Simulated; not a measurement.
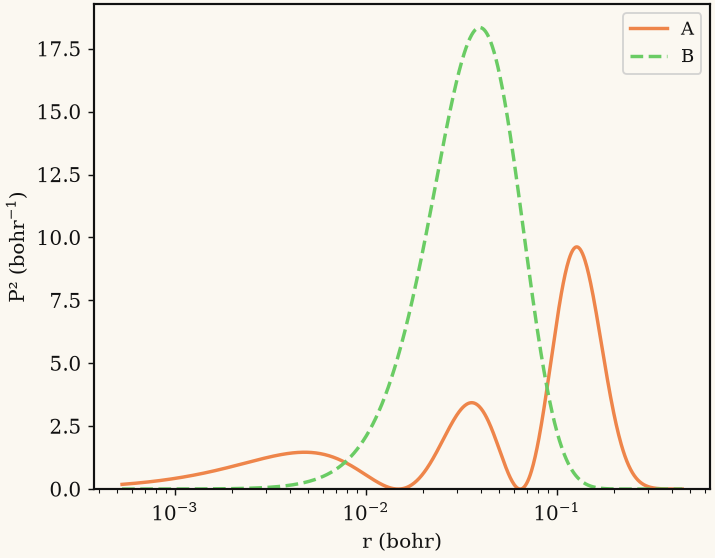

System: Am⁷³⁺ (Z = 95, 22 electrons), configuration [Ar] 3d4 (high spin). Level of theory: scalar-relativistic Kohn-Sham, PBEsol, spin-polarised, spherical densities, finite nucleus. Computed with the in-house radial solver.

```
Z 95
configuration [Ar] 3d4
relativity scalar-relativistic
functional pbe_sol,pbe_sol
spin polarised
nucleus finite rms 5.9048 fm
c 137.035999084
```

The plot shows the radial probability densities P² of 3s up and 2p up.

### Which curve belongs to which orbital?

A is 3s up; B is 2p up. 2p up: outer maximum at 0.0395 bohr, ⟨r⟩ = 0.0510 bohr, 0 nodes, eigenvalue −25.25 keV; 3s up: outer maximum at 0.127 bohr, ⟨r⟩ = 0.135 bohr, 2 nodes, eigenvalue −11.23 keV.

Cost: the run behind this took 0.13 s of wall time on one thread (processor not recorded).
